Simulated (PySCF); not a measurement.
Geometry relaxation, with input and output: CH8BSi2

System: CH8BSi2, multiplicity 2.
Method: PBE0-D3(BJ)/def2-SVP geometry optimisation, gas phase (PySCF 2.14.0).

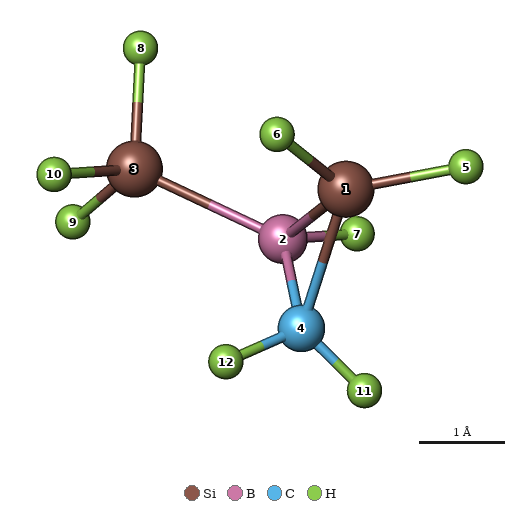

The input geometry (ball-and-stick view, seen at a tilt; atoms are numbered from 1 in the order of the input). Bond lengths as drawn: B–C 1.60 Å, B–H 1.19 Å, B–Si 1.98 to 2.13 Å, C–H 1.05 to 1.10 Å, C–Si 1.88 Å and H–Si 1.45 to 1.49 Å.

**The input**
```
{"job": {"xc": "PBE0", "basis": "def2-SVP", "d3": "d3bj", "grid": 2, "kind": "geom", "shake": 0.01}, "charge": 0, "multiplicity": 2}
Si     1.340433     0.910933     0.471800
B      0.037661    -0.215229    -0.788030
Si    -1.846120    -0.038437    -0.218596
C      1.147854    -0.921974     0.119120
H      2.490720     1.626746    -0.067554
H      0.949357     1.463362     1.777769
H      0.345225    -0.039321    -1.920006
H     -2.448630     1.259987    -0.545973
H     -2.729534    -1.040813    -0.779451
H     -2.040066    -0.171823     1.257462
H      1.980782    -1.395986    -0.306788
H      0.810808    -1.465030     1.017247
```

The first line tells a small driver script what to run in PySCF; the rest is the geometry in Å.

Machine: 1 CPU thread, shared host.

Command:
```bash
OMP_NUM_THREADS=1 python <driver script> task.json out
```

**Output**
```
step   0  E = -646.11645643  max force = 0.040907
step   1  E = -646.12340446  max force = 0.008725
step   2  E = -646.12384921  max force = 0.005809
step   3  E = -646.12413185  max force = 0.002451
step   4  E = -646.12427090  max force = 0.001158
step   5  E = -646.12432085  max force = 0.000954
step   6  E = -646.12434939  max force = 0.000733
step   7  E = -646.12436462  max force = 0.000463
step   8  E = -646.12437849  max force = 0.000363
optimisation converged
```

**Trajectory as extended XYZ (Å, eV, eV/Å), 9 frames, from step=0 to step=8**
```
12
Properties=species:S:1:pos:R:3:forces:R:3 step=0 energy=-17581.72431
Si    1.3404    0.9109    0.4718    0.1205  -0.1968   0.3713
B     0.0377   -0.2152   -0.7880    0.6803  -1.2079   0.3710
Si   -1.8461   -0.0384   -0.2186    0.1172   0.5859   0.8451
C     1.1479   -0.9220    0.1191   -2.1035   0.8266   0.7459
H     2.4907    1.6267   -0.0675    0.3738   0.2555  -0.3720
H     0.9494    1.4634    1.7778   -0.2552   0.0366   0.2371
H     0.3452   -0.0393   -1.9200    0.1342   0.3328  -0.6215
H    -2.4486    1.2600   -0.5460   -0.2105   0.5481  -0.2302
H    -2.7295   -1.0408   -0.7794   -0.4570  -0.7941  -0.5639
H    -2.0401   -0.1718    1.2575    0.1258  -0.0396   0.2118
H     1.9808   -1.3960   -0.3068    1.5742  -0.6015  -1.0279
H     0.8108   -1.4650    1.0172   -0.0996   0.2545   0.0333
12
Properties=species:S:1:pos:R:3:forces:R:3 step=1 energy=-17581.91338
Si    1.2652    1.0477    0.4310   -0.1918  -0.0645  -0.1023
B     0.0608   -0.4336   -0.7924    0.0793   0.4486   0.1152
Si   -1.8371   -0.1686   -0.1809   -0.0437  -0.0234  -0.0492
C     1.1874   -0.8119    0.2113    0.2558  -0.4128  -0.0787
H     2.3291    1.8189   -0.2525    0.0230   0.0406   0.0220
H     0.6918    1.6218    1.6715    0.0310   0.0592   0.0080
H     0.3680   -0.2176   -1.9462   -0.0395  -0.0644  -0.0360
H    -2.4310    1.1506   -0.5778   -0.0060  -0.0279  -0.0062
H    -2.6928   -1.2396   -0.7916   -0.0877  -0.0139   0.0238
H    -1.9641   -0.2869    1.3123   -0.0116   0.0095  -0.0132
H     2.1208   -1.2186   -0.2045    0.0095   0.0340   0.0603
H     0.9036   -1.2813    1.1624   -0.0184   0.0149   0.0564
12
Properties=species:S:1:pos:R:3:forces:R:3 step=2 energy=-17581.92548
Si    1.2654    1.0431    0.4325   -0.1501  -0.1028  -0.0905
B     0.0622   -0.4289   -0.7804    0.1434   0.2987   0.1251
Si   -1.8498   -0.1671   -0.1866    0.0250  -0.0653  -0.0040
C     1.2074   -0.8235    0.2086    0.0214  -0.2108  -0.0505
H     2.3246    1.8267   -0.2476    0.0040   0.0217   0.0164
H     0.7017    1.6198    1.6774    0.0220   0.0298   0.0001
H     0.3606   -0.2178   -1.9380   -0.0293  -0.0409  -0.0245
H    -2.4418    1.1472   -0.5980    0.0098  -0.0023  -0.0179
H    -2.7189   -1.2384   -0.7845   -0.0122   0.0050   0.0177
H    -1.9889   -0.2686    1.3060   -0.0132   0.0102   0.0053
H     2.1440   -1.2170   -0.2108   -0.0076   0.0247   0.0103
H     0.9352   -1.2946    1.1639   -0.0132   0.0320   0.0125
12
Properties=species:S:1:pos:R:3:forces:R:3 step=3 energy=-17581.93317
Si    1.2567    1.0357    0.4300   -0.0865  -0.0718  -0.0512
B     0.0682   -0.4163   -0.7752    0.1260   0.1162   0.0713
Si   -1.8485   -0.1670   -0.1856    0.0176  -0.0263   0.0180
C     1.2158   -0.8360    0.2031   -0.0711  -0.0618  -0.0108
H     2.3149    1.8329   -0.2382   -0.0081  -0.0015   0.0035
H     0.6985    1.6158    1.6766    0.0077   0.0011  -0.0022
H     0.3570   -0.2135   -1.9374   -0.0185  -0.0120   0.0031
H    -2.4373    1.1422   -0.6154    0.0011   0.0117  -0.0138
H    -2.7271   -1.2398   -0.7684    0.0325  -0.0007   0.0056
H    -1.9972   -0.2488    1.3075    0.0014   0.0092   0.0037
H     2.1558   -1.2194   -0.2153    0.0022   0.0057  -0.0160
H     0.9450   -1.3047    1.1607   -0.0043   0.0300  -0.0111
12
Properties=species:S:1:pos:R:3:forces:R:3 step=4 energy=-17581.93695
Si    1.2441    1.0272    0.4273   -0.0297  -0.0124  -0.0064
B     0.0749   -0.4032   -0.7732    0.0595  -0.0171   0.0036
Si   -1.8408   -0.1629   -0.1821   -0.0038   0.0330   0.0194
C     1.2164   -0.8470    0.1977   -0.0550   0.0077   0.0041
H     2.3009    1.8343   -0.2317   -0.0070  -0.0089  -0.0074
H     0.6879    1.6077    1.6747   -0.0022  -0.0144   0.0006
H     0.3562   -0.2065   -1.9382   -0.0038   0.0098   0.0099
H    -2.4333    1.1396   -0.6295   -0.0052   0.0004  -0.0031
H    -2.7155   -1.2454   -0.7511    0.0349  -0.0119  -0.0030
H    -1.9914   -0.2268    1.3118    0.0081   0.0075   0.0025
H     2.1592   -1.2243   -0.2193    0.0030  -0.0056  -0.0131
H     0.9430   -1.3117    1.1561    0.0012   0.0118  -0.0073
12
Properties=species:S:1:pos:R:3:forces:R:3 step=5 energy=-17581.93831
Si    1.2355    1.0219    0.4265   -0.0051   0.0179   0.0128
B     0.0788   -0.3969   -0.7746    0.0100  -0.0491  -0.0263
Si   -1.8343   -0.1563   -0.1796   -0.0079   0.0456   0.0135
C     1.2139   -0.8527    0.1946   -0.0135   0.0135   0.0011
H     2.2904    1.8334   -0.2298   -0.0032  -0.0054  -0.0069
H     0.6782    1.5988    1.6751   -0.0027  -0.0138   0.0027
H     0.3575   -0.2010   -1.9399    0.0044   0.0138   0.0070
H    -2.4353    1.1388   -0.6372   -0.0064  -0.0072  -0.0002
H    -2.6980   -1.2518   -0.7394    0.0167  -0.0135  -0.0016
H    -1.9806   -0.2092    1.3152    0.0060   0.0056   0.0005
H     2.1578   -1.2287   -0.2212   -0.0004  -0.0080  -0.0015
H     0.9377   -1.3154    1.1528    0.0020   0.0005  -0.0012
12
Properties=species:S:1:pos:R:3:forces:R:3 step=6 energy=-17581.93909
Si    1.2285    1.0181    0.4273    0.0045   0.0230   0.0176
B     0.0815   -0.3943   -0.7780   -0.0194  -0.0377  -0.0319
Si   -1.8290   -0.1485   -0.1781   -0.0019   0.0283   0.0057
C     1.2115   -0.8566    0.1916    0.0165   0.0066  -0.0061
H     2.2812    1.8332   -0.2276    0.0002   0.0004  -0.0021
H     0.6691    1.5877    1.6781    0.0002  -0.0070   0.0036
H     0.3598   -0.1967   -1.9427    0.0078   0.0102   0.0026
H    -2.4410    1.1378   -0.6454   -0.0042  -0.0083  -0.0023
H    -2.6810   -1.2588   -0.7265   -0.0029  -0.0085   0.0039
H    -1.9680   -0.1893    1.3177    0.0013   0.0040  -0.0005
H     2.1560   -1.2328   -0.2230   -0.0027  -0.0065   0.0068
H     0.9329   -1.3190    1.1491    0.0006  -0.0045   0.0028
12
Properties=species:S:1:pos:R:3:forces:R:3 step=7 energy=-17581.93950
Si    1.2242    1.0159    0.4292    0.0048   0.0123   0.0143
B     0.0828   -0.3945   -0.7819   -0.0238  -0.0153  -0.0231
Si   -1.8261   -0.1427   -0.1779    0.0039   0.0042   0.0003
C     1.2110   -0.8587    0.1885    0.0207   0.0023  -0.0092
H     2.2750    1.8351   -0.2235    0.0015   0.0034   0.0015
H     0.6631    1.5771    1.6829    0.0027  -0.0010   0.0030
H     0.3619   -0.1945   -1.9458    0.0063   0.0055   0.0005
H    -2.4463    1.1355   -0.6551   -0.0009  -0.0050  -0.0053
H    -2.6722   -1.2644   -0.7128   -0.0108  -0.0020   0.0078
H    -1.9585   -0.1705    1.3188   -0.0015   0.0033  -0.0004
H     2.1558   -1.2351   -0.2250   -0.0019  -0.0037   0.0072
H     0.9312   -1.3224    1.1450   -0.0010  -0.0040   0.0035
12
Properties=species:S:1:pos:R:3:forces:R:3 step=8 energy=-17581.93988
Si    1.2196    1.0135    0.4326    0.0041  -0.0030   0.0085
B     0.0838   -0.3956   -0.7869   -0.0164   0.0059  -0.0089
Si   -1.8236   -0.1373   -0.1784    0.0065  -0.0187  -0.0035
C     1.2116   -0.8607    0.1837    0.0116   0.0009  -0.0069
H     2.2683    1.8392   -0.2154    0.0016   0.0037   0.0036
H     0.6574    1.5632    1.6908    0.0040   0.0040   0.0010
H     0.3639   -0.1925   -1.9500    0.0023   0.0016  -0.0008
H    -2.4515    1.1306   -0.6712    0.0023   0.0000  -0.0074
H    -2.6676   -1.2711   -0.6919   -0.0112   0.0035   0.0091
H    -1.9486   -0.1445    1.3192   -0.0027   0.0030   0.0001
H     2.1570   -1.2365   -0.2288   -0.0004   0.0004   0.0034
H     0.9312   -1.3272    1.1388   -0.0018  -0.0012   0.0016
```

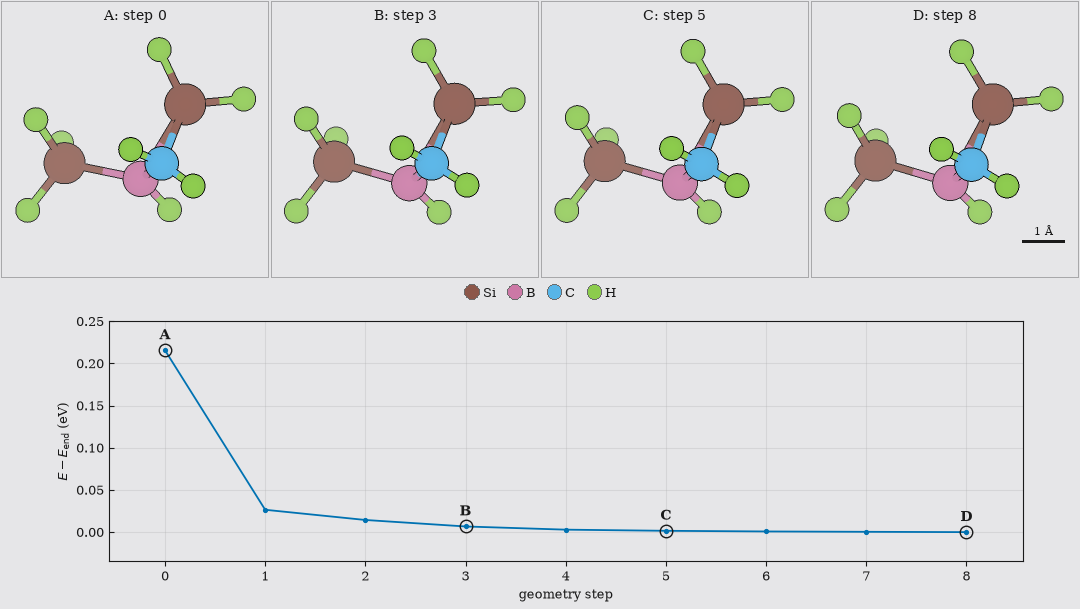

Frames of the relaxation (ball-and-stick view, seen at a tilt) above the curves, on which the letters mark them (steps are counted from 0).

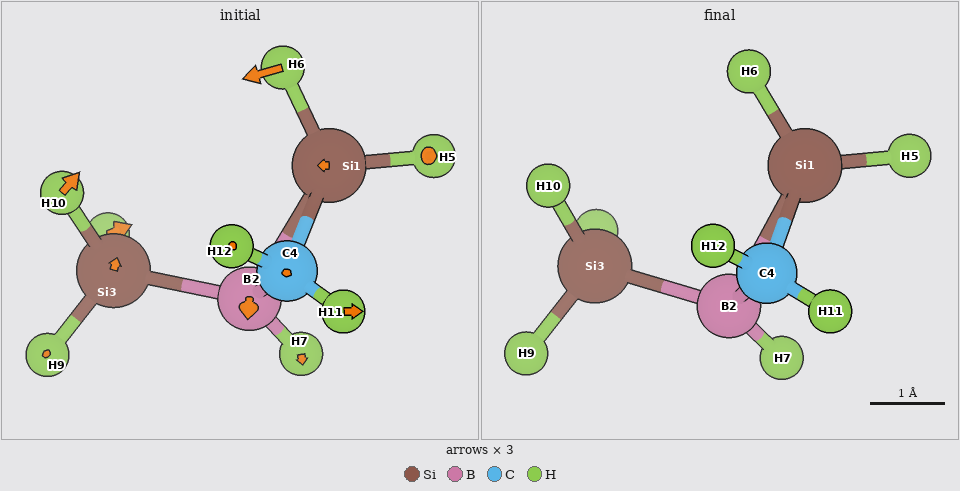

Before (left) and after (right) the relaxation, at one scale (ball-and-stick view, seen at a tilt). The orange arrows give the displacements, magnified 3 times. H6 moves most after the best rigid fit: 0.19 Å. Largest moves by element: H 0.19 Å, B 0.13 Å, Si 0.07 Å, C 0.04 Å. Among the contacts that change: Si3–H9 1.449 → 1.504 Å, C4–H11 1.049 → 1.098 Å, Si1–B2 2.134 → 2.182 Å, B2–Si3 1.976 → 2.019 Å. Among the angles that change: Si1–B2–Si3 111.4° → 103.9°, H5–Si1–H6 110.7° → 115.6°, B2–Si3–H9 114.1° → 109.3°. After 8 geometry steps the energy has fallen by 0.216 eV. The largest force component goes from 2.1 to 0.019 eV/Å. (Atoms are counted from 1 in the order of the input.)

**Key numbers**

```csv
quantity,value
outcome,converged
total energy,−646.124378 hartree
⟨S²⟩,0.756
dipole moment,2.50 D
point group,C1
wall time,81 s
peak memory,0.56 GiB
```

Hardware: one thread of Arm Neoverse V1. The machine was shared with other jobs.
